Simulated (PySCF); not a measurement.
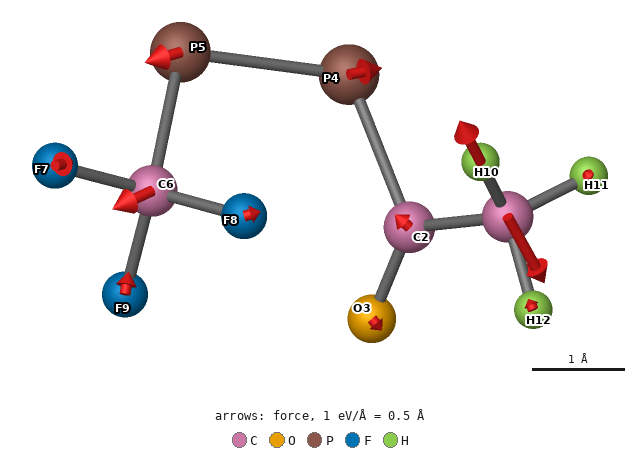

Starting geometry of C3H3F3OP2 with the computed forces as red arrows. Style: ball-and-stick. Shown from a free direction.

The start comes from GFN2-xTB. Its atoms were then displaced at random by about 0.01 Å.

Level of theory: PySCF, PBE0-D3(BJ)/def2-SVP geometry optimisation, gas phase. 

### Is this structure relaxed? If not, where do the atoms go?

It isn't relaxed: the largest force vector, on a C atom, is 2.03 eV/Å. The final displacements have little in common with the starting forces (cosine between the two patterns 0.22). The energy falls by 8.48 kJ/mol in 9 geometry steps. The atom that moves furthest after the best rigid fit is the O atom (0.15 Å). By element the largest moves are O 0.15 Å, H 0.10 Å, P 0.07 Å, C 0.06 Å, F 0.05 Å. Some distances before and after: C–H 1.060 → 1.099 Å, P–P 1.990 → 2.023 Å, C–F 1.355 → 1.334 Å, C–P 1.928 → 1.914 Å. Among the angles between lasting bonds that change: P–C–F 114.3° → 111.7°, C–C–O 127.3° → 125.2°.

Timing: the PBE0-D3(BJ)/def2-SVP geometry optimisation behind this (12 atoms in its input) took 1.7 min of wall time on one thread of Arm Neoverse V2, with a peak memory of 0.59 GiB. The host was shared with other jobs.
